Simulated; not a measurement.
# Scatterers in a linear Cu chain, part 6 of 6

Aim: how strongly do single defects scatter electrons in this chain?

DFT RPBE, plane waves, PAW; relaxation of a chain's period (the session's first sound run).

So far, conductance of the junction (G₀): step 5 (transmission between the leads, 13 atoms, spin collinear, defect one Cu …) 0.953; step 8 (transmission between the leads, 13 atoms, spin none, defect one Cu replaced by …) 0.995; step 11 (transmission between the leads, 17 atoms, spin none, defect CCCC set into the …) 0.00711.

**12. The same system on other settings: output.transmission.reduced_basis = false**

This step: DFT RPBE, plane waves, PAW; transmission of a junction in a chain; changed: output.transmission.reduced_basis = false.

System of this step: linear Cu chain, one Cu replaced by Ru. The cell holds 13 atoms: 12 Cu and 1 Ru. Its edges and angles: a = 7.500 Å, b = 7.500 Å, c = 30.727 Å, α = 90.0°, β = 90.0°, γ = 90.0°. Regions: held atoms, 7 atoms (7 Cu); free atoms, 6 atoms (5 Cu and 1 Ru). Vacuum lies along a and b. The structure's axis is c.

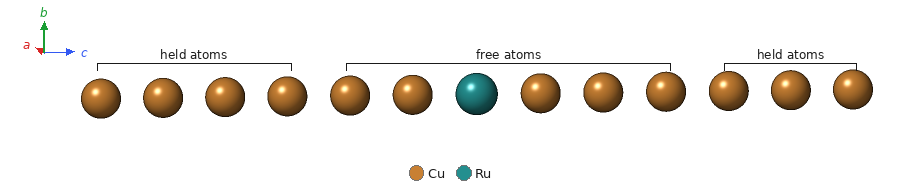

The cell of this step (copper orange, ruthenium teal).

The atoms of the transmission run (one Cu replaced by Ru) are kept and the input is varied, to see whether the result depends on it. The ELF is not written this time.

Input file input.yaml:

```yaml
crystal:
  lattice:
    - [7.5, 0.0, 0.0]
    - [0.0, 7.5, 0.0]
    - [0.0, 0.0, 30.7271046627]
  atoms:
    - { symbol: Cu, position: [0.5, 0.5, -1.0e-10] }
    - { symbol: Cu, position: [0.5, 0.5, 0.0762922129] }
    - { symbol: Cu, position: [0.5, 0.5, 0.1525844264] }
    - { symbol: Cu, position: [0.5, 0.5, 0.2288766399] }
    - { symbol: Cu, position: [0.5, 0.5, 0.3060385478], spin: 0.07 }
    - { symbol: Cu, position: [0.5, 0.5, 0.3828605784], spin: 0.26 }
    - { symbol: Ru, position: [0.5, 0.5, 0.4615040415], spin: 2.33 }
    - { symbol: Cu, position: [0.5, 0.5, 0.5401429519], spin: 0.26 }
    - { symbol: Cu, position: [0.5, 0.5, 0.6169627627], spin: 0.07 }
    - { symbol: Cu, position: [0.5, 0.5, 0.6940933035] }
    - { symbol: Cu, position: [0.5, 0.5, 0.7711233604] }
    - { symbol: Cu, position: [0.5, 0.5, 0.8474155739] }
    - { symbol: Cu, position: [0.5, 0.5, 0.9237077869] }
magnetization:
  spin_polarized: true
kpoints:
  mp_grid: { grid: [1, 1, 4] }
scf:
  occupations: { method: fermi_dirac, width: 0.05 }
hamiltonian:
  xc: rpbe
output:
  transmission:
    e_range: [-2, 2]
    de: 0.035
    kmesh: [1, 1]
    reduced_basis: false
    leads: [[12, 0]]
  dos: { projected: true, e_range: [-4, 3] }
  write_potential: true
  write_density: true
  volumetric_format: npy
```

The run is started by

```sh
$ dft run input.yaml --threads 4 --pin off --max-ram 8192MiB --backend cpu --events-out ev --progress --plain --runs-dir out
```

Numbers of over 12 decimals in the logs are rounded to 6 here.

What it wrote:

```text
[...]
Crystal: 13 atoms, lattice volume = 1728.400 Å³
Basis set: ecut = 420 eV, 33815 PW (Γ)
Bands: 149, of which v1, the nominal top of the filled ones, is band 122 counted from 1 (121 counted from 0)
Symmetry: 8 space group operations
[...]
k-points: 3 of 4 (time reversal used)
[...]
Starting moments: Σ|m| = 2.99 μB on 5 of 13 sites
[...]
SCF iter   1: F=—  HF=-85427.359833 eV  |F-HF|=—  |Δ(HF+E_count)|=         —  Δρ=2.71e-2 (↑1.60e-2 ↓2.71e-2)  dr2=2.00e1  dr2_m=1.27e0  M=4.202 μB ∫|m|=4.395 μB  β_m=0.30  ethr=3.10e-3  ⟨swp⟩=7.8  Hψ=3787  notcnv=0  defer=17
[...]
SCF iter  22: F=-85425.725678 eV  HF=-85425.725678 eV  |F-HF|=1.02e-7  |Δ(HF+E_count)|=   1.18e-8  Δρ=1.45e-6 (↑8.45e-7 ↓1.45e-6)  dr2=6.35e-8  dr2_m=6.62e-9  M=4.005 μB ∫|m|=4.232 μB  ethr=3.05e-11  ⟨swp⟩=3.3  Hψ=2012  notcnv=0
SCF 1 converged in 22 iterations: F = -85425.725678 eV  dr2 = 6.35e-8
[...]
transmission: 11 of 90 steps passed
transmission: 19 of 90 steps passed
[...]
transmission: 90 of 90 steps passed
Symmetry: 4 space group operations
[...]
SCF iter   3: F=—  HF=-85425.725663 eV  |F-HF|=—  |Δ(HF+E_count)|=   4.63e-2  Δρ=1.19e-3 (↑4.49e-4 ↓1.19e-3)  dr2=1.28e-1  dr2_m=3.05e-3  M=3.989 μB ∫|m|=4.225 μB  ethr=4.10e-7  ⟨swp⟩=1.0  Hψ=3130  notcnv=0
[...]
SCF converged after 22 iterations
Magnetization: 4.0049 μB (124.0025 up, 119.9975 down)
Absolute magnetization: 4.2326 μB (∫|ρ↑−ρ↓|, with the PAW one-centre terms)
[...]
Per-site moments (μB) at R_I (Å): [(0.011568, 0.966999), (0.00966553, 0.966999), (0.013810, 0.966999), (0.033509, 0.966999), (0.070867, 0.973714), (0.253882, 0.973714), (2.329092, 0.996743), (0.254025, 0.973686), (0.071187, 0.973686), (0.033635, 0.976351), (0.013215, 0.966999), (0.00951659, 0.966999), (0.011534, 0.966999)]
Free energy (F): -85425.725678 eV
[...]
Internal energy: -85425.597768 eV  (E = F + TS)
E sigma→0 (E₀):  -85425.661723 eV
Entropy (-TS):   -0.127909 eV (-9.839 meV/atom)
Fermi energy:    -2.970165 eV
[...]
--- Band table (eV; the first three rows and the last of 6) ---
  k-point 0 ↑: bands = [... 118 lower, -3.2408, -3.2363, -3.2363, -3.1456, -3.1055, -3.1055, -2.5662, -2.5372, ... 23 higher]
  k-point 1 ↑: bands = [... 118 lower, -3.2330, -3.2330, -3.2124, -3.1454, -3.1064, -3.1064, -2.8200, -2.2394, ... 23 higher]
  k-point 2 ↑: bands = [... 118 lower, -3.2298, -3.2298, -3.1453, -3.1073, -3.1073, -3.0603, -3.0229, -1.8963, ... 23 higher]
  k-point 2 ↓: bands = [... 118 lower, -3.0827, -3.0691, -3.0288, -2.7444, -2.7444, -2.5245, -2.1984, -1.8638, ... 23 higher]
--- Transmission ---
  basis      : 497 plane waves across, 45 finite elements along
  points     : 1, standing for a mesh of 1 x 1
[...]
filled         : 48.1 meV over the level at which it is neutral
    channels       : 1.000000e0 up, 1.000000e0 down
[...]
junction   : crystal 0 to crystal 0, 0.47 to 28.86 Å
    transmission   : 9.790220e-1 up, 9.322533e-1 down
    conductance    : 1.3130e14 S/m² at 300 K (1.3278e14 on every other energy)
[...]
resistance     : 6.4039e-4 Ω µm² beyond half of each lead's own
```

Run time: 32 min. Hardware: 4 threads of Arm Neoverse N1, shared host; peak memory 5.1 GiB; 2.1 h of CPU time.

This step gave:

```yaml
energy_at_zero_smearing: -85425.6617 eV
transmission_at_the_energy_nearest_the_fermi_level_spin_down: 0.9323
step_of_the_lead_s_hamiltonian: 12.8 meV
conductance_of_the_junction: 0.9532 G₀
```

Transmission against energy, zero at the Fermi level:

| energy (eV) | spin up | spin down |
| --- | --- | --- |
| -2.0000 | 0.937 | 0.748 |
| -1.7550 | 0.900 | 0.656 |
| -1.6150 | 0.946 | 0.561 |
| -1.5100 | 1.25 | 0.464 |
| -1.3700 | 1.86 | 0.373 |
| -1.2650 | 1.75 | 0.264 |
| -0.9850 | 0.667 | 1.25 |
| -0.8450 | 1.13 | 1.11 |
| -0.7400 | 1.07 | 1.11 |
| -0.4950 | 1.01 | 1.14 |
| -0.2500 | 0.987 | 1.08 |
| -0.0050 | 0.979 | 0.932 |
| 0.2400 | 0.988 | 0.601 |
| 0.4850 | 0.995 | 0.0269 |
| 0.7650 | 0.999 | 0.668 |
| 1.0100 | 0.999 | 0.854 |
| 1.2550 | 0.999 | 0.921 |
| 1.5000 | 0.999 | 0.950 |
| 1.7450 | 0.999 | 0.965 |

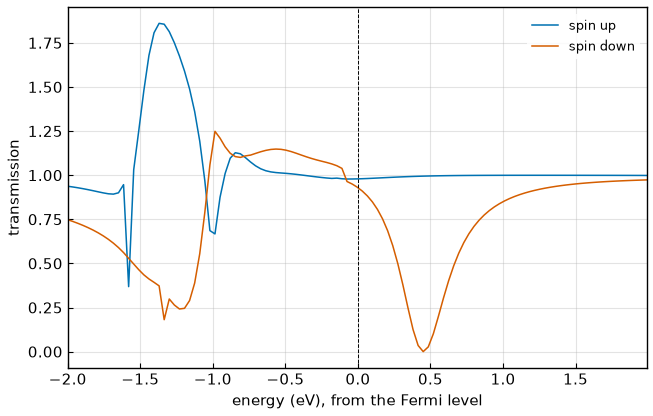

Transmission against energy.

Open channels of the lead against energy, zero at the Fermi level:

| energy (eV) | spin up | spin down |
| --- | --- | --- |
| -2.000 | 1 | 1 |
| -1.790 | 1 | 1 |
| -1.615 | 1 | 1 |
| -1.405 | 3 | 3 |
| -1.195 | 3 | 3 |
| -0.985 | 4 | 3 |
| -0.810 | 5 | 4 |
| -0.600 | 6 | 6 |
| -0.390 | 4 | 4 |
| -0.215 | 4 | 4 |
| -0.005 | 1 | 1 |
| 0.205 | 1 | 1 |
| 0.415 | 1 | 1 |
| 0.590 | 1 | 1 |
| 0.800 | 1 | 1 |
| 1.010 | 1 | 1 |
| 1.185 | 1 | 1 |
| 1.395 | 1 | 1 |
| 1.605 | 1 | 1 |
| 1.815 | 1 | 1 |

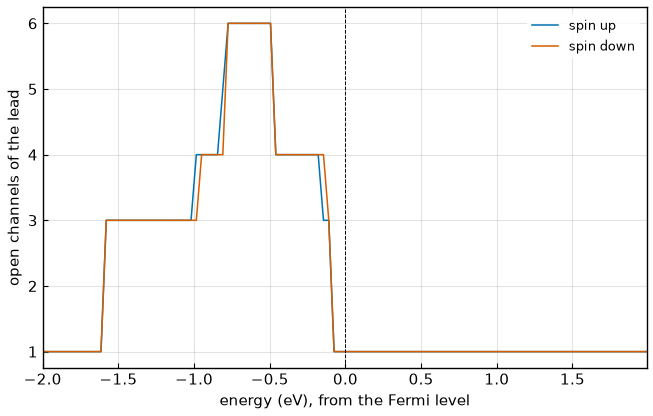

Open channels of the lead, plotted against energy.

It took 32 min against 14 min for the run it varies, and the conductance is 0.953 G₀ against 0.953 G₀.

The total moment, absolute moment, transmission at the energy nearest the Fermi level, spin up and transmission at the energy nearest the Fermi level, spin down stay within 0.2 % plus 0.001 of the run it varies.

**13. Outcome**

| Property | Result |
| --- | --- |
| conductance of the perfect wire | 1.07 G₀ |
| conductance, one Cu replaced by Ru | 0.953 G₀ |
| thermopower, one Cu replaced by Ru | 2.70 μV/K |
| conductance, one Cu replaced by Zn | 0.995 G₀ |
| thermopower, one Cu replaced by Zn | 0.504 μV/K |
| conductance, CCCC set into the chain | 0.00711 G₀ (one error term of 1686 %, so a rough value at best) |

What this shows: The lowest conductance comes with CCCC set into the chain (0.00711 G₀) and the highest with one Cu replaced by Zn (0.995 G₀). With one Cu replaced by Ru, 90 % of the conductance of that run's own lead (1.06 G₀) is left, so it scatters little at the Fermi level. With one Cu replaced by Zn, 94 % of the conductance of that run's own lead (1.05 G₀) is left, so it scatters little at the Fermi level. With CCCC set into the chain, 1 % of the conductance of that run's own lead (1.01 G₀) is left, so it blocks most of the current. Transport is coherent and elastic here: the atoms are frozen, so scattering by vibrations plays no part. No search over magnetic orders was made; another may lie lower. In 1 run the program finds the step of the lead's Hamiltonian too large, so longer leads may change the transmission. One term of the program's error estimate for a conductance, of a junction or of the perfect wire, exceeds 1000 % in this session. A cell with an odd number of electrons ran without spin; a level of the scatterer near the Fermi level could split if spin were allowed. Conductances of a perfect chain off the multiples of half a G0 come from band edges within the thermal window; the square box also splits pairs of bands that an isolated chain keeps degenerate, which moves such edges. The lead's cell of one atom keeps the chain straight and evenly spaced; a zigzag or dimerised form may lie lower.

[Logs are printed without paths, hosts, clocks, repeated set-up lines and the standing remarks that a program may print on its own settings, such as how far it seeks lower states.]

[Hosts, paths, dates, database ids (printed as entryN), source tags and the programs' standing remarks are cut or masked in the printed files.]
